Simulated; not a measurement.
# What InB2 (built on the sites of a database entry of YAl2) distorts into, part 3 of 3

Aim: this structure of InB2 (built on the sites of a database entry of YAl2) is to be tested for unstable modes, and one is followed downhill.

DFT PBEsol, scalar-relativistic, plane waves, norm-conserving pseudopotentials.

So far. Step 5 (Energy along the mode, all amplitudes (two of the runs …): The lowest of the steps tried is the last one, at 0.6 Å, 393 meV/atom below the parent; the bottom of the well need not coincide with a step. Step 7 (The new phase in its own primitive cell): The largest force component left is 0.41 meV/Å and the pressure is -0.001 GPa, within the tolerances set. The cell now holds 15.01 Å³/atom. The relaxed cell has a = 4.533, c = 15.185 Å (conventional setting).

The structure was built from a prototype and need not be the compound's stable phase.

**8. Modes of the new phase, k-mesh 9×9×9**

A relaxed structure may still be a saddle point, so its zone-centre modes are computed. No field response is asked, since the mesh shows no gap.

Input file input.yaml:

```yaml
crystal:
  lattice:
    - [2.2663276879, 1.3084649007, 5.0615130031]
    - [-2.2663276879, 1.3084649007, 5.0615130031]
    - [0.0, -2.6169298014, 5.0615130031]
  atoms:
    - { symbol: In, position: [0.297190745, 0.297190745, 0.297190745] }
    - { symbol: In, position: [0.502238319, 0.502238319, 0.502238319] }
    - { symbol: B, position: [0.9412458327, 0.3091912916, 0.9412458327] }
    - { symbol: B, position: [0.7333750225, 0.7333750225, 0.7333750225] }
    - { symbol: B, position: [0.3091912916, 0.9412458327, 0.9412458327] }
    - { symbol: B, position: [0.9412458327, 0.9412458327, 0.3091912916] }
kpoints:
  mp_grid: { grid: [9, 9, 9] }
hamiltonian:
  xc: pbesol
  pseudopotentials: { kind: nc }
scf:
  occupations: { method: methfessel_paxton, width: 0.2 }
output:
  eigenvalues: true
phonons:
  method: dfpt
```

The run is started by

```bash
> dft run input.yaml --threads 8 --pin off --max-ram 14336MiB --backend cpu --events-out ev --progress --plain --runs-dir out
```

Numbers of over 12 decimals in the logs are rounded to 6 here.

Log:

```text
[...]
Crystal: 6 atoms, lattice volume = 90.057 Å³
Basis set: ecut = 1034.032677 eV, 6819 PW (Γ), exchange–correlation on 120×120×120 points (8 copies of the dense FFT grid, shifted against one another)
Bands: 25, of which v1, the nominal top of the filled ones, is band 19 counted from 1 (18 counted from 0)
Symmetry: 6 space group operations
k-points: 365 of 729 (irreducible under 1 space group operation, time reversal used)
[...]
SCF iter   1: F=—  HF=-3929.549205 eV  |F-HF|=—  |Δ(HF+E_count)|=         —  Δρ=8.59e-2  dr2=1.71e1  ethr=3.10e-3  ⟨swp⟩=6.5  Hψ=48994  notcnv=0
[...]
SCF iter  12: F=-3924.361443 eV  HF=-3924.361443 eV  |F-HF|=2.73e-12  |Δ(HF+E_count)|=  1.36e-11  S|Δr|=    0.00e0  Δρ=7.57e-8  dr2=8.96e-12  ethr=1.00e-12  ⟨swp⟩=19.9  Hψ=87265  notcnv=0
SCF 1 converged in 12 iterations: F = -3924.361443 eV  dr2 = 8.96e-12
[...]
SCF converged after 12 iterations
[...]
Free energy (F): -3924.361443 eV
[...]
Internal energy: -3924.354512 eV  (E = F + TS)
E sigma→0 (E₀):  -3924.359711 eV
Entropy (-TS):   -0.006931 eV (-1.155 meV/atom)
Fermi energy:    8.208642 eV
[...]
--- Band table (eV; the first three rows and the last of 365) ---
  k-point 0: bands = [... 15 lower, 4.2482, 5.2233, 5.2233, 8.7952, 10.2973, 10.8749, 10.8749, 11.4489, ... 2 higher]
  k-point 1: bands = [... 15 lower, 4.1944, 5.5332, 5.7210, 8.9757, 9.2781, 10.1844, 10.3421, 12.1572, ... 2 higher]
  k-point 2: bands = [... 15 lower, 4.7351, 6.1219, 6.5996, 7.4869, 9.3598, 9.3794, 10.5685, 12.8227, ... 2 higher]
  k-point 364: bands = [... 15 lower, 5.8646, 6.4011, 7.5258, 8.0864, 8.1497, 8.6259, 10.4035, 12.4011, ... 2 higher]
[...]
k mesh reduced under 1 symmetry operation, with k and −k counted as one. Each operation leaves every solved perturbation unchanged. A smaller set is not used because it would not reduce the number of displacements times k-points to solve
  ASR residual: 5.059e-5 → 0.000e0 eV/Å²; symmetrization residual: 2.241e-5 eV/Å²
  ASR residual per site (eV/Å²): 5.06e-5 3.05e-5 1.61e-5 3.41e-6 1.61e-5 2.17e-5
[...]
```

Wall time 3.8 min (8 threads of Intel Xeon Platinum 8488C (Sapphire Rapids), shared host); peak memory 7.5 GiB; 30 min of CPU time.

This step gave:

```yaml
sum_rule_residual_before_enforcement: 5.06e-5 eV/Å²
point_group: 3m
highest_optical_mode_at_the_zone_centre_no_lo_to_term: 1189 cm⁻¹
lowest_optical_zone_centre_mode: 47.85 cm⁻¹
```

Patterns of degenerate modes are one choice out of their space. Modes at Γ, with each element's share of the kinetic energy:

```csv
mode,frequency (cm⁻¹),symmetry,In %,B %
1,0.0,acoustic,84,16
2,0.0,acoustic,84,16
3,0.0,acoustic,84,16
4,47.9,E,98,2
5,47.9,E,98,2
6,94.6,E,17,83
7,94.6,E,17,83
8,104.7,A1,16,84
9,127.8,A1,100,0
10,190.0,A2,0,100
11,245.3,E,0,100
12,245.3,E,0,100
13,328.2,A1,0,100
14,459.2,E,0,100
15,459.2,E,0,100
16,1005.7,E,0,100
17,1005.7,E,0,100
18,1188.8,A1,0,100
```

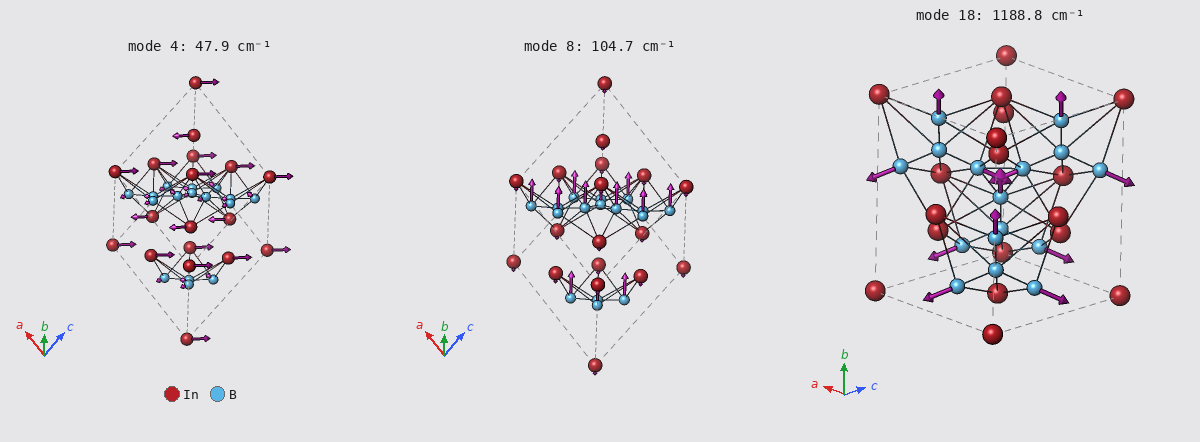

Displacement patterns of modes 4, 8 and 18 at Γ; arrows are exaggerated. Bonds to atoms that aren't drawn are left out. Some periodic images of atoms are drawn too.

Before it was imposed, the acoustic sum rule was missed by 5.1e-5 eV/Å². Small misses are needed for a sound result but don't prove that mesh and cutoff are converged. The lowest optical mode is real, 47.9 cm⁻¹.

**9. Summary of results**

```
unstable mode of the parent                                                      : q = (0, 0, 0), 512i cm⁻¹
depth at the lowest point sampled                                                : 393 meV/atom
largest atomic shift at that point                                               : 0.6 Å
space group reached (within 0.01 Å)                                              : R3m
energy gained over the parent (first relaxation, on the mesh of the frozen mode) : 1142 meV/atom
volume per atom, phase reached                                                   : 15.0 Å³
lowest optical zone-centre mode, phase reached                                   : 47.9 cm⁻¹
highest optical mode at the zone centre (no LO-TO term), phase reached           : 1189 cm⁻¹
```

**Reading.** Along this mode the structure falls into R3m, 1142 meV/atom below the parent. At the parent's cell the well is 393.1 meV/atom deep on the steps tried, with its lowest point at a shift of 0.6 Å. That is the last step tried, so the steps alone don't bracket the bottom of the well. Relaxing atoms and cell changes the gain by +748.41 meV/atom against the lowest step (energies at zero smearing). Most of the total comes from this relaxation. The new phase has no imaginary mode at the zone centre of its cell; other wavevectors were not checked. Of the 4 patterns followed to their end from this parent, this one ends 5.16 meV/atom above the lowest, P4/mmm. Each path keeps the symmetry of its pattern, so a lower phase may lie along a pattern not tried. With no gap, or one that is small against the smearing, the frequencies hang on the k mesh and the smearing, most of all near Kohn anomalies. The starting cell was built on a prototype and not taken from a measurement, so the phase need not exist.

[Logs are printed without paths, hosts, clocks, repeated set-up lines and the standing remarks that a program may print on its own settings, such as how far it seeks lower states.]

[Hosts, paths, dates, database ids (printed as entryN), source tags and the programs' standing remarks are cut or masked in the printed files.]
